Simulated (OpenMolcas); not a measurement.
Run report: C$_{2}$H$_{5}$InO, excited-state calculation (part 1 of 3)

The run: excited-state calculation of C$_{2}$H$_{5}$InO. Method and program: MC-PDFT (ftLSDA)/ANO-R1, sfX2C (OpenMolcas 26.06).

The geometry comes from this level: PBE0-D4/def2-TZVP.

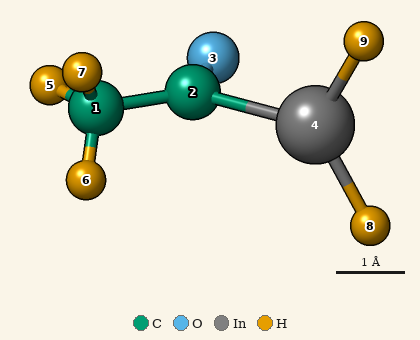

*The input geometry (ball-and-stick view, seen at a tilt; atoms are numbered from 1 in the order of the input). Sticks mark near contacts.*

Bond lengths as drawn: C–C 1.50 Å, C–H 1.09 Å, C–In 2.21 Å, C–O 1.21 Å and H–In 1.72 to 1.73 Å.

The input
```
* C2H5InO MC-PDFT
&GATEWAY
Coord=input.xyz
Basis=ANO-R1
Group=NoSym
RICD
&SEWARD
&RASSCF
FileOrb=$CurrDir/step2.RasOrb
Spin=1
Nactel=2 0 0
Inactive=36
Ras2=2
CIRoot=3 3 1
OrbListing=Nothing
CMSI
&MCPDFT
KSDFT=FT:LSDA
MSPDFT
Lambda=0.25
```

File input.xyz
```
9

C      0.344400     1.188000    -0.839100
C      0.607000    -0.087100    -0.096200
O      1.705800    -0.590300    -0.051600
In    -0.847800    -1.304800     1.038800
H      1.255300     1.565500    -1.309800
H     -0.427200     1.011100    -1.595100
H     -0.058700     1.931600    -0.144300
H     -1.599800    -2.644700     0.254600
H     -0.978900    -1.069400     2.742600
```

Hardware: 1 thread of Intel Xeon @ 2.90GHz (Ice Lake), 64 GiB of memory available, shared host.

Launch command:
```bash
export MOLCAS_MEM=1860
pymolcas step6.input > step6.log
```

What the program printed
```
--- Start Module: gateway ---

                                              &GATEWAY

                       available to each process: 1.9 GB of memory, 1 thread

++    Symmetry information:
      ---------------------

                    Character Table for C1

                             E
                    a        1  x, y, xy, Rz, z, xz, Ry, yz, Rx, I
--

++    Basis set information:
      ----------------------

      Basis set label: C.ANO-R...3S2P1D.

      Electronic valence basis set:
      ------------------
      Associated Effective Charge   6.000000 au
      Associated Actual Charge      6.000000 au
      Nuclear Model: Finite nucleus - Gaussian distribution
        Gaussian exponent, Xi/bohr**(-2):  6.80775E+08

      Shell  nPrim  nBasis  Cartesian Spherical Contaminant
         s      12       3        X
         p       7       2        X
         d       3       1                 X

      Basis set label: O.ANO-R...3S2P1D.

      Electronic valence basis set:
      ------------------
      Associated Effective Charge   8.000000 au
      Associated Actual Charge      8.000000 au
      Nuclear Model: Finite nucleus - Gaussian distribution
        Gaussian exponent, Xi/bohr**(-2):  5.86314E+08

      Shell  nPrim  nBasis  Cartesian Spherical Contaminant
         s      13       3        X
         p       8       2        X
         d       4       1                 X

      Basis set label: IN.ANO-R...6S5P3D1F.

      Electronic valence basis set:
      ------------------
      Associated Effective Charge  49.000000 au
      Associated Actual Charge     49.000000 au
      Nuclear Model: Finite nucleus - Gaussian distribution
        Gaussian exponent, Xi/bohr**(-2):  1.95486E+08

      Shell  nPrim  nBasis  Cartesian Spherical Contaminant
         s      23       6        X
         p      18       5        X
         d      12       3                 X
         f       6       1                 X

      Basis set label: H.ANO-R...2S1P.

      Electronic valence basis set:
      ------------------
      Associated Effective Charge   1.000000 au
      Associated Actual Charge      1.000000 au
      Nuclear Model: Finite nucleus - Gaussian distribution
        Gaussian exponent, Xi/bohr**(-2):  2.12482E+09

      Shell  nPrim  nBasis  Cartesian Spherical Contaminant
         s       7       2        X
         p       4       1        X
--

++    Molecular structure info:
      -------------------------

                    ************************************************
                    **** Cartesian Coordinates / bohr, angstrom ****
                    ************************************************

     Center  Label                x              y              z                     x              y              z
        1      C1               0.650822       2.244995      -1.585669              0.344400       1.188000      -0.839100
        2      C2               1.147064      -0.164595      -0.181792              0.607000      -0.087100      -0.096200
        3      O3               3.223495      -1.115505      -0.097510              1.705800      -0.590300      -0.051600
        4      IN4             -1.602110      -2.465715       1.963047             -0.847800      -1.304800       1.038800
        5      H5               2.372173       2.958366      -2.475163              1.255300       1.565500      -1.309800
        6      H6              -0.807291       1.910702      -3.014302             -0.427200       1.011100      -1.595100
        7      H7              -0.110927       3.650195      -0.272687             -0.058700       1.931600      -0.144300
        8      H8              -3.023184      -4.997759       0.481124             -1.599800      -2.644700       0.254600
        9      H9              -1.849853      -2.020873       5.182763             -0.978900      -1.069400       2.742600

                    ***************************************
                    *    InterNuclear Distances / bohr    *
                    ***************************************

               1 C1            2 C2            3 O3            4 IN4           5 H5            6 H6
    1 C1       0.000000
    2 C2       2.832534        0.000000
    3 O3       4.486226        2.285366        0.000000
    4 IN4      6.313468        4.177732        5.418064        0.000000
    5 H5       2.064740        4.063660        4.793163        8.056879        0.000000
    6 H6       2.068535        4.018641        5.823473        6.675236        3.390762        0.000000
    7 H7       2.068519        4.017888        5.819017        6.680306        3.390474        3.320724
    8 H8       8.380181        6.417935        7.377513        3.259877       10.057308        8.053261
    9 H9       8.382283        6.419168        7.378335        3.259728       10.062910        9.150743

               7 H7            8 H8            9 H9
    7 H7       0.000000
    8 H8       9.156231        0.000000
    9 H9       8.058959        5.687175        0.000000

                    *******************************************
                    *    InterNuclear Distances / angstrom    *
                    *******************************************

               1 C1            2 C2            3 O3            4 IN4           5 H5            6 H6
    1 C1       0.000000
    2 C2       1.498913        0.000000
    3 O3       2.374009        1.209364        0.000000
    4 IN4      3.340943        2.210760        2.867116        0.000000
    5 H5       1.092613        2.150396        2.536433        4.263517        0.000000
    6 H6       1.094621        2.126573        3.081649        3.532383        1.794314        0.000000
    7 H7       1.094613        2.126175        3.079291        3.535066        1.794161        1.757252
    8 H8       4.434601        3.396225        3.904012        1.725052        5.322098        4.261602
    9 H9       4.435713        3.396878        3.904447        1.724974        5.325063        4.842365

               7 H7            8 H8            9 H9
    7 H7       0.000000
    8 H8       4.845269        0.000000
    9 H9       4.264617        3.009523        0.000000

                    **************************************
                    *    Valence Bond Angles / degree    *
                    **************************************
                          Atom centers                 Phi
                      2 C2       1 C1       5 H5       111.18
                      2 C2       1 C1       6 H6       109.17
                      2 C2       1 C1       7 H7       109.14
                      5 H5       1 C1       6 H6       110.24
                      5 H5       1 C1       7 H7       110.23
                      6 H6       1 C1       7 H7       106.77
                      1 C1       2 C2       3 O3       122.10

           ***************************************************************
           *              Valence Dihedral Angles / degree               *
           ***************************************************************
                    Atom centers                       Phi1     Phi2     Theta
           3 O3       2 C2       1 C1       5 H5        122.10   111.18     0.18
           3 O3       2 C2       1 C1       6 H6        122.10   109.17   122.02
           3 O3       2 C2       1 C1       7 H7        122.10   109.14  -121.62
--

            Nuclear Potential Energy            309.31337528 au

--- Stop Module: gateway /rc=_RC_ALL_IS_WELL_ ---
--- Module gateway spent 7 seconds ---

--- Start Module: seward ---

                                              &SEWARD

                       available to each process: 1.9 GB of memory, 1 thread

               SEWARD will generate:
                  Multipole Moment integrals up to order  2
                  Kinetic Energy integrals
                  Nuclear Attraction integrals (finite nuclei - Gaussian type)
                  One-Electron Hamiltonian integrals
                  Velocity integrals
                  Relativistic X2C integrals
                  Orbital angular momentum around ( -0.7153  -1.7175   1.2673 )
                  Velocity quadrupole around ( -0.7153  -1.7175   1.2673 )
                  Atomic mean-field integrals
                  RI decomposed two-electron repulsion integrals stored Cholesky style
                   - acCD auxiliary basis
                   - CD Threshold:   1.00E-04

                   Integrals are discarded if absolute value <: 1.00E-14
                   Integral cutoff threshold is set to       <: 1.00E-16

            Nuclear Potential Energy            309.31337528 au

      Basis set specifications :
      Symmetry species         a
      Basis functions          110

--- Stop Module: seward /rc=_RC_ALL_IS_WELL_ ---
--- Module seward spent 5 seconds ---

--- Start Module: rasscf ---

                                              &RASSCF

                       available to each process: 1.9 GB of memory, 1 thread

      Header of the ONEINT file:
      --------------------------

      OrdInt status: non-squared

      Cartesian coordinates in angstrom:
      -----------------------------------------------------
      No.  Label        X            Y            Z
      -----------------------------------------------------
       1   C1         0.34440000   1.18800000  -0.83910000
       2   C2         0.60700000  -0.08710000  -0.09620000
       3   O3         1.70580000  -0.59030000  -0.05160000
       4   IN4       -0.84780000  -1.30480000   1.03880000
       5   H5         1.25530000   1.56550000  -1.30980000
       6   H6        -0.42720000   1.01110000  -1.59510000
       7   H7        -0.05870000   1.93160000  -0.14430000
       8   H8        -1.59980000  -2.64470000   0.25460000
       9   H9        -0.97890000  -1.06940000   2.74260000
      -----------------------------------------------------
      Nuclear repulsion energy =  309.31337528

++    Wave function specifications:
      -----------------------------

      Number of closed shell electrons          72
      Number of electrons in active shells       2
      Max number of holes in RAS1 space          0
      Max nr of electrons in RAS3 space          0
      Number of inactive orbitals               36
      Number of active orbitals                  2
      Number of secondary orbitals              72
      Spin quantum number                      0.0
      State symmetry                             1
--

++    Orbital specifications:
      -----------------------

      Symmetry species                           1
                                                 a
      Frozen orbitals                            0
      Inactive orbitals                         36
      Active orbitals                            2
      RAS1 orbitals                              0
      RAS2 orbitals                              2
      RAS3 orbitals                              0
      Secondary orbitals                        72
      Deleted orbitals                           0
      Number of basis functions                110
--

++    CI expansion specifications:
      ----------------------------

      Number of CSFs                             3
      Number of spin combinations                3
      Number of determinants                     4
      Number of root(s) required                 3
      Root chosen for geometry opt.              3
      CI roots used                              1     2     3
      weights                                0.333 0.333 0.333
      highest root included in the CI            3
      max. size of the explicit Hamiltonian      3
--

++    Optimization specifications:
      ----------------------------

      RASSCF algorithm: LK RI/DF
      Maximum number of macro iterations       200
      Maximum number of SX iterations          100
      Threshold for RASSCF energy            1.000E-08
      Threshold for max MO rotation          1.000E-01
      Threshold for max BLB element          1.000E-04
      Level shift parameter                  5.000E-01
      Make Quasi-Newton update
--

      The MO-coefficients are taken from the file:
      step2.RasOrb
      Title: RASSCF average (pseudo-natural) orbitals

      Total molecular charge    0.00

      ************************************************************************************************************************
      *                                            Wave function control section                                             *
      ************************************************************************************************************************

                                         RASSCF iterations: Energy and convergence statistics
                                         ----------------------------------------------------
```

Time and hardware: the OpenMolcas run behind this (9 atoms in its input) took 20 s of wall time on one thread of Intel Xeon Platinum 8375C (Ice Lake). The machine was shared with other jobs, which can slow a run.
